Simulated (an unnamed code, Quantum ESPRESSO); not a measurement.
# Work function of Y(0001), 6 layers, part 3 of 5

Wanted: work functions and the surface dipole of Y(0001), 6 layers at several levels, with their cost.

Quantum ESPRESSO 7.5; plane-wave DFT, PBE, GBRV ultrasoft pseudopotentials; geometry and cross-check by the unnamed code with PAW datasets.

So far. Step 5 (Macroscopic average): Where the running mean is not flat inside, average.x's window, rounded to the grid, doesn't match the spacings there. Step 6 (Density by pp.x): The density integrates to 66.000 electrons, as the 66 of the input ask.

### 7. Projections on atomic orbitals

projwfc.x splits the states by atom and orbital; the spilling says how much the atomic basis misses.

The input, pdos.in:

```
&projwfc
  prefix = 'scf'
  outdir = './out'
  filpdos = 'pdos'
  Emin = -3.943
  Emax = 8.057
  DeltaE = 0.1
  ngauss = 0
  degauss = 0.01
/
```

Launch:

```bash
> OMP_NUM_THREADS=1 mpirun -n 4 projwfc.x -in pdos.in > pdos.out
```

The log of the run:

```text
[banner, memory and clock lines left out]
Program PROJWFC v.7.5 starts

          URL

     ./out/scf.save/

     IMPORTANT: XC functional enforced from input :
     Exchange-correlation= PBE
                           (   1   4   3   4   0   0   0)
     Any further DFT definition will be discarded
     Please, verify this is what you really want

     negative rho (up, down):  1.853E-04 0.000E+00

     Gaussian broadening (read from input): ngauss,degauss=   0    0.010000

     Calling projwave ....
     one sub-group per band group will be used

     linear algebra parallelized on   4 procs

  Problem Sizes
  natomwfc =           78
  nx       =           39
  nbnd     =           40
  nkstot   =            7
  npwx     =         2543
  nkb      =          108

     Atomic states used for projection
     (read from pseudopotential files):

     state #   1: atom   1 (Y  ), wfc  1 (l=0 m= 1)
     state #   2: atom   1 (Y  ), wfc  2 (l=1 m= 1)
     state #   3: atom   1 (Y  ), wfc  2 (l=1 m= 2)
     state #   4: atom   1 (Y  ), wfc  2 (l=1 m= 3)
     state #   5: atom   1 (Y  ), wfc  3 (l=2 m= 1)
     state #   6: atom   1 (Y  ), wfc  3 (l=2 m= 2)
     state #   7: atom   1 (Y  ), wfc  3 (l=2 m= 3)
     state #   8: atom   1 (Y  ), wfc  3 (l=2 m= 4)
     state #   9: atom   1 (Y  ), wfc  3 (l=2 m= 5)
     state #  10: atom   1 (Y  ), wfc  4 (l=0 m= 1)
     state #  11: atom   1 (Y  ), wfc  5 (l=1 m= 1)
     state #  12: atom   1 (Y  ), wfc  5 (l=1 m= 2)
     state #  13: atom   1 (Y  ), wfc  5 (l=1 m= 3)
     state #  14: atom   2 (Y  ), wfc  1 (l=0 m= 1)
     state #  15: atom   2 (Y  ), wfc  2 (l=1 m= 1)
     state #  16: atom   2 (Y  ), wfc  2 (l=1 m= 2)
     state #  17: atom   2 (Y  ), wfc  2 (l=1 m= 3)
     state #  18: atom   2 (Y  ), wfc  3 (l=2 m= 1)
     state #  19: atom   2 (Y  ), wfc  3 (l=2 m= 2)
     state #  20: atom   2 (Y  ), wfc  3 (l=2 m= 3)
     state #  21: atom   2 (Y  ), wfc  3 (l=2 m= 4)
     state #  22: atom   2 (Y  ), wfc  3 (l=2 m= 5)
     state #  23: atom   2 (Y  ), wfc  4 (l=0 m= 1)
     state #  24: atom   2 (Y  ), wfc  5 (l=1 m= 1)
     state #  25: atom   2 (Y  ), wfc  5 (l=1 m= 2)
     state #  26: atom   2 (Y  ), wfc  5 (l=1 m= 3)
     state #  27: atom   3 (Y  ), wfc  1 (l=0 m= 1)
     state #  28: atom   3 (Y  ), wfc  2 (l=1 m= 1)
     state #  29: atom   3 (Y  ), wfc  2 (l=1 m= 2)
     state #  30: atom   3 (Y  ), wfc  2 (l=1 m= 3)
     state #  31: atom   3 (Y  ), wfc  3 (l=2 m= 1)
     state #  32: atom   3 (Y  ), wfc  3 (l=2 m= 2)
     state #  33: atom   3 (Y  ), wfc  3 (l=2 m= 3)
     state #  34: atom   3 (Y  ), wfc  3 (l=2 m= 4)
     state #  35: atom   3 (Y  ), wfc  3 (l=2 m= 5)
     state #  36: atom   3 (Y  ), wfc  4 (l=0 m= 1)
     state #  37: atom   3 (Y  ), wfc  5 (l=1 m= 1)
     state #  38: atom   3 (Y  ), wfc  5 (l=1 m= 2)
     state #  39: atom   3 (Y  ), wfc  5 (l=1 m= 3)
     state #  40: atom   4 (Y  ), wfc  1 (l=0 m= 1)
     state #  41: atom   4 (Y  ), wfc  2 (l=1 m= 1)
     state #  42: atom   4 (Y  ), wfc  2 (l=1 m= 2)
     state #  43: atom   4 (Y  ), wfc  2 (l=1 m= 3)
     state #  44: atom   4 (Y  ), wfc  3 (l=2 m= 1)
     state #  45: atom   4 (Y  ), wfc  3 (l=2 m= 2)
     state #  46: atom   4 (Y  ), wfc  3 (l=2 m= 3)
     state #  47: atom   4 (Y  ), wfc  3 (l=2 m= 4)
     state #  48: atom   4 (Y  ), wfc  3 (l=2 m= 5)
     state #  49: atom   4 (Y  ), wfc  4 (l=0 m= 1)
     state #  50: atom   4 (Y  ), wfc  5 (l=1 m= 1)
     state #  51: atom   4 (Y  ), wfc  5 (l=1 m= 2)
     state #  52: atom   4 (Y  ), wfc  5 (l=1 m= 3)
     state #  53: atom   5 (Y  ), wfc  1 (l=0 m= 1)
     state #  54: atom   5 (Y  ), wfc  2 (l=1 m= 1)
     state #  55: atom   5 (Y  ), wfc  2 (l=1 m= 2)
     state #  56: atom   5 (Y  ), wfc  2 (l=1 m= 3)
     state #  57: atom   5 (Y  ), wfc  3 (l=2 m= 1)
     state #  58: atom   5 (Y  ), wfc  3 (l=2 m= 2)
     state #  59: atom   5 (Y  ), wfc  3 (l=2 m= 3)
     state #  60: atom   5 (Y  ), wfc  3 (l=2 m= 4)
     state #  61: atom   5 (Y  ), wfc  3 (l=2 m= 5)
     state #  62: atom   5 (Y  ), wfc  4 (l=0 m= 1)
     state #  63: atom   5 (Y  ), wfc  5 (l=1 m= 1)
     state #  64: atom   5 (Y  ), wfc  5 (l=1 m= 2)
     state #  65: atom   5 (Y  ), wfc  5 (l=1 m= 3)
     state #  66: atom   6 (Y  ), wfc  1 (l=0 m= 1)
     state #  67: atom   6 (Y  ), wfc  2 (l=1 m= 1)
     state #  68: atom   6 (Y  ), wfc  2 (l=1 m= 2)
     state #  69: atom   6 (Y  ), wfc  2 (l=1 m= 3)
     state #  70: atom   6 (Y  ), wfc  3 (l=2 m= 1)
     state #  71: atom   6 (Y  ), wfc  3 (l=2 m= 2)
     state #  72: atom   6 (Y  ), wfc  3 (l=2 m= 3)
     state #  73: atom   6 (Y  ), wfc  3 (l=2 m= 4)
     state #  74: atom   6 (Y  ), wfc  3 (l=2 m= 5)
     state #  75: atom   6 (Y  ), wfc  4 (l=0 m= 1)
     state #  76: atom   6 (Y  ), wfc  5 (l=1 m= 1)
     state #  77: atom   6 (Y  ), wfc  5 (l=1 m= 2)
     state #  78: atom   6 (Y  ), wfc  5 (l=1 m= 3)

[... projections of each state ...]
Lowdin Charges:

     Atom #   1: total charge =  10.9775, s =  2.4058,
     Atom #   1: total charge =  10.9775, p =  6.7369, pz=  2.2006, px=  2.2681, py=  2.2681,
     Atom #   1: total charge =  10.9775, d =  1.8347, dz2=  0.2977, dxz=  0.3755, dyz=  0.3755, dx2-y2=  0.3930, dxy=  0.3930,
     Atom #   2: total charge =  11.0090, s =  2.2941,
     Atom #   2: total charge =  11.0090, p =  6.8282, pz=  2.2608, px=  2.2837, py=  2.2837,
     Atom #   2: total charge =  11.0090, d =  1.8866, dz2=  0.4082, dxz=  0.3663, dyz=  0.3663, dx2-y2=  0.3729, dxy=  0.3729,
     Atom #   3: total charge =  10.9925, s =  2.3037,
     Atom #   3: total charge =  10.9925, p =  6.8086, pz=  2.2511, px=  2.2788, py=  2.2788,
     Atom #   3: total charge =  10.9925, d =  1.8802, dz2=  0.4012, dxz=  0.3804, dyz=  0.3804, dx2-y2=  0.3591, dxy=  0.3591,
     Atom #   4: total charge =  10.9925, s =  2.3037,
     Atom #   4: total charge =  10.9925, p =  6.8086, pz=  2.2511, px=  2.2788, py=  2.2788,
     Atom #   4: total charge =  10.9925, d =  1.8802, dz2=  0.4012, dxz=  0.3804, dyz=  0.3804, dx2-y2=  0.3591, dxy=  0.3591,
     Atom #   5: total charge =  11.0090, s =  2.2941,
     Atom #   5: total charge =  11.0090, p =  6.8282, pz=  2.2608, px=  2.2837, py=  2.2837,
     Atom #   5: total charge =  11.0090, d =  1.8866, dz2=  0.4082, dxz=  0.3663, dyz=  0.3663, dx2-y2=  0.3729, dxy=  0.3729,
     Atom #   6: total charge =  10.9775, s =  2.4058,
     Atom #   6: total charge =  10.9775, p =  6.7369, pz=  2.2006, px=  2.2681, py=  2.2681,
     Atom #   6: total charge =  10.9775, d =  1.8347, dz2=  0.2977, dxz=  0.3755, dyz=  0.3755, dx2-y2=  0.3930, dxy=  0.3930,
     Spilling Parameter:   0.0006
```

This step gave:

```
spilling of the projection : 6.00e-4
```

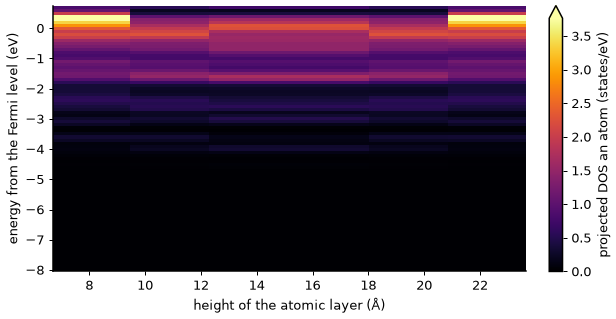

Projected DOS an atom over height of the atomic layer and energy from the Fermi level. Columns are the atomic layers from the bottom up.

The atomic orbitals miss 0.1 % of the occupied states; for empty states the projections can miss much more.

### 8. Self-consistent run: open boundaries by the effective screening medium

The effective screening medium with bc1 puts vacuum on both sides and removes the images along the normal. The slab must sit about z = 0, symmetry is kept, and the .esm1 file holds the planar potential.

The input, esm.in:

```
&control
  prefix = 'esm'
  outdir = './out'
  pseudo_dir = './pseudo'
  calculation = 'scf'
  tprnfor = .true.
/
&system
  ibrav = 0
  nat = 6
  ntyp = 1
  ecutwfc = 40
  ecutrho = 200
  occupations = 'smearing'
  smearing = 'mv'
  degauss = 0.02
  assume_isolated = 'esm'
  esm_bc = 'bc1'
/
&electrons
  conv_thr = 1e-07
  mixing_beta = 0.4
  electron_maxstep = 120
  mixing_mode = 'local-TF'
/
ATOMIC_SPECIES
  Y   88.9058  y_pbe_v1.4.uspp.F.UPF
CELL_PARAMETERS angstrom
  3.64999999999238 0.00000000000000 0.00000000000000
  1.82499999999619 3.16099272380660 0.00000000000000
  0.00000000000000 0.00000000000000 30.33537500000000
ATOMIC_POSITIONS crystal
  Y   0.666666666667 0.666666666667 -0.233406273844
  Y   0.000000000000 -0.000000000000 -0.141980965340
  Y   0.666666666667 0.666666666667 -0.047256335277
  Y   0.000000000000 0.000000000000 0.047256259323
  Y   0.666666666667 0.666666666667 0.141980914295
  Y   -0.000000000000 0.000000000000 0.233406273844
K_POINTS automatic
  6 6 1 0 0 0
```

Launch:

```bash
> OMP_NUM_THREADS=1 mpirun -n 4 pw.x -nk 2 -in esm.in > esm.out
```

The log of the run:

```text
[banner, memory and clock lines left out]
Program PWSCF v.7.5 starts
[citation notice left out]

[...]
Message from routine setup:
[...]
bravais-lattice index     =            0
     lattice parameter (alat)  =       6.8975  a.u.
     unit-cell volume          =    2361.9045 (a.u.)^3
     number of atoms/cell      =            6
     number of atomic types    =            1
     number of electrons       =        66.00
     number of Kohn-Sham states=           40
     kinetic-energy cutoff     =      40.0000  Ry
     charge density cutoff     =     200.0000  Ry
     scf convergence threshold =      1.0E-07
     mixing beta               =       0.4000
     number of iterations used =            8  local-TF  mixing
     Exchange-correlation=  SLA  PW   PBX  PBC
                           (   1   4   3   4   0   0   0)

     Effective Screening Medium Method
     Boundary Conditions: Vacuum-Slab-Vacuum
     total charge in unit cell        =   0.0000
     grid points for fit at edges     =        4

[...]
PseudoPot. # 1 for Y  read from file:
     ./pseudo/y_pbe_v1.4.uspp.F.UPF
     Pseudo is Ultrasoft + core correction, Zval = 11.0
     Generated by new atomic code, or converted to UPF format
     Using radial grid of  885 points,  6 beta functions with:
                l(1) =   0
                l(2) =   0
                l(3) =   1
                l(4) =   1
                l(5) =   2
                l(6) =   2
     Q(r) pseudized with  8 coefficients,  rinner =    1.200   1.200   1.200
                                                       1.200   1.200

     atomic species   valence    mass     pseudopotential
     Y                11.00    88.90580     Y ( 1.00)

     12 Sym. Ops., with inversion, found ( 6 have fractional translation)

[...]
number of k points=     7  Marzari-Vanderbilt smearing, width (Ry)=  0.0200
[...]
Dense  grid:   112807 G-vectors     FFT dimensions: (  36,  36, 270)

     Smooth grid:    80511 G-vectors     FFT dimensions: (  27,  27, 240)

     Initial potential from superposition of free atoms

     starting charge      65.9732, renormalised to      66.0000

     negative rho (up, down):  3.500E-04 0.000E+00
     Starting wfcs are   78 randomized atomic wfcs

     Self-consistent Calculation

     iteration #  1     ecut=    40.00 Ry     beta= 0.40
     Davidson diagonalization with overlap
     ethr =  1.00E-02,  avg # of iterations =  1.1

     total energy              =    -556.76705782 Ry
     estimated scf accuracy    <       2.75094251 Ry

     iteration #  2     ecut=    40.00 Ry     beta= 0.40
[...]
total energy              =    -556.67530909 Ry
     estimated scf accuracy    <       1.41517680 Ry

     iteration #  3     ecut=    40.00 Ry     beta= 0.40
[...]
total energy              =    -556.69099577 Ry
     estimated scf accuracy    <       0.32538176 Ry

     iteration #  4     ecut=    40.00 Ry     beta= 0.40
[...]
c_bands:  3 eigenvalues not converged
     c_bands:  1 eigenvalues not converged
[...]
total energy              =    -556.64572302 Ry
     estimated scf accuracy    <       1.73763233 Ry

     iteration #  5     ecut=    40.00 Ry     beta= 0.40
[...]
total energy              =    -556.83036031 Ry
     estimated scf accuracy    <       1.77398917 Ry

     iteration #  6     ecut=    40.00 Ry     beta= 0.40
[...]
total energy              =    -556.79701865 Ry
     estimated scf accuracy    <       1.74320290 Ry

[...]
iteration # 31     ecut=    40.00 Ry     beta= 0.40
[...]
negative rho (up, down):  1.796E-04 0.000E+00

[...]
total energy              =    -556.79372755 Ry
     estimated scf accuracy    <       0.00000038 Ry

     iteration # 32     ecut=    40.00 Ry     beta= 0.40
[...]
c_bands:  1 eigenvalues not converged
[...]
negative rho (up, down):  1.778E-04 0.000E+00

[...]
total energy              =    -556.79371937 Ry
     estimated scf accuracy    <       0.00000018 Ry

     iteration # 33     ecut=    40.00 Ry     beta= 0.40
[...]
negative rho (up, down):  1.621E-04 0.000E+00

[...]
total energy              =    -556.79374160 Ry
     estimated scf accuracy    <       0.00000121 Ry

     iteration # 34     ecut=    40.00 Ry     beta= 0.40
[...]
negative rho (up, down):  1.853E-04 0.000E+00

[...]
End of self-consistent calculation

          k = 0.0000 0.0000 0.0000 (  9973 PWs)   bands (ev):

   -46.3943 -46.3942 -45.9848 -45.9498 -45.8089 -45.8085 -26.4909 -26.4894
   -26.1769 -26.1710 -26.1710 -26.1709 -26.1709 -25.9661 -25.7975 -25.7975
   -25.7592 -25.7550 -25.7550 -25.6814 -25.6107 -25.6107 -25.6099 -25.6099
    -7.8082  -7.4477  -6.9300  -6.2680  -5.6122  -5.2393  -3.1623  -3.1459
    -2.5226  -2.4969  -2.1211  -1.7606  -1.7366  -1.6686  -1.6671  -1.5990

          k = 0.0000 0.1925 0.0000 ( 10050 PWs)   bands (ev):

   -46.3857 -46.3856 -45.9738 -45.9429 -45.8009 -45.8006 -26.4712 -26.4707
   -26.2685 -26.2677 -26.1928 -26.1927 -26.1462 -25.9856 -25.8755 -25.8547
   -25.8244 -25.7736 -25.7311 -25.7140 -25.6960 -25.6721 -25.6306 -25.6293
    -7.2511  -6.9063  -6.4095  -5.7686  -5.1133  -4.7300  -3.2060  -3.1573
    -2.9963  -2.9194  -2.4590  -2.4229  -2.3767  -2.1329  -1.9052  -1.6967

[...]
the Fermi energy is    -3.2906 ev

!    total energy              =    -556.79372325 Ry
     estimated scf accuracy    <       0.00000003 Ry
     smearing contrib. (-TS)   =      -0.00404317 Ry
     internal energy E=F+TS    =    -556.78968007 Ry

     The total energy is F=E-TS. E is the sum of the following terms:
     one-electron contribution =   14015.32688904 Ry
     hartree contribution      =   -7022.81688277 Ry
     xc contribution           =    -163.88184169 Ry
     ewald contribution        =   -7385.41784465 Ry

     convergence has been achieved in  34 iterations

     negative rho (up, down):  1.853E-04 0.000E+00

     Forces acting on atoms (cartesian axes, Ry/au):

     atom    1 type  1   force =    -0.00000000    0.00000000   -0.00086118
     atom    2 type  1   force =    -0.00000000   -0.00000000    0.00159273
     atom    3 type  1   force =     0.00000000    0.00000000    0.00199690
     atom    4 type  1   force =     0.00000000    0.00000000   -0.00199690
     atom    5 type  1   force =    -0.00000000    0.00000000   -0.00159273
     atom    6 type  1   force =     0.00000000    0.00000000    0.00086118

     Total force =     0.003812     Total SCF correction =     0.000460
     SCF correction compared to forces is large: reduce conv_thr to get better values

[...]
```

This step gave:

* Fermi energy: -3.291 eV
* vacuum line at the lower end of the cell, over the Fermi level: 3.290 eV
* vacuum line at the upper end of the cell, over the Fermi level: 3.291 eV

The potential energy, planar mean oscillates, so the rows of the table below give means over windows of 2.87 Å about each position, cut where the curve ends. Its maxima inside the range that stand out by 2 % of the span (Å: eV): -5.7: 0.604, -2.9: 0.763, 0.0: 0.816, 2.9: 0.764, 5.7: 0.605. Its minima: -7.1: -20.4, -4.3: -19.8, -1.5: -20.1, 1.5: -20.1, 4.3: -19.8, 7.1: -20.4.

Electrostatic potential energy of an electron; zero at the Fermi level. Potential energy, planar mean against z; means over each step:

| z (Å) | potential energy, planar mean (eV) |
| --- | --- |
| -13.73 | 3.29 |
| -10.86 | 3.21 |
| -7.99 | -6.28 |
| -5.12 | -7.64 |
| -2.25 | -7.39 |
| 0.62 | -7.41 |
| 3.49 | -7.31 |
| 6.36 | -7.78 |
| 9.23 | 1.60 |
| 12.10 | 3.28 |
| 14.97 | 3.29 |

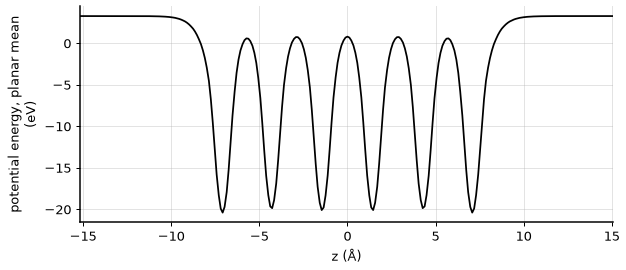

Potential energy, planar mean, plotted against z.

The vacuum levels are read from the outermost 0.7 Å of the cell on either side.

The run needed 34 iterations to bring the estimated error under 1e-07 Ry; the largest force on any atom, held or free, is 0.05 eV/Å.

The upper level is 3.291 eV against 3.288 eV from the periodic run.

(Continued in part 4 of 5.)

[Logs are printed without paths, hosts, clocks, repeated set-up lines and the standing remarks that a program may print on its own settings, such as how far it seeks lower states.]

[Hosts, paths, dates, database ids (printed as entryN), source tags and the programs' standing remarks are cut or masked in the printed files.]

[Maps of the electrostatic potential energy from the unnamed code leave out the sawtooth potential of an applied field or a dipole correction, so their vacuum need not be flat; planar profiles and work functions include it.]
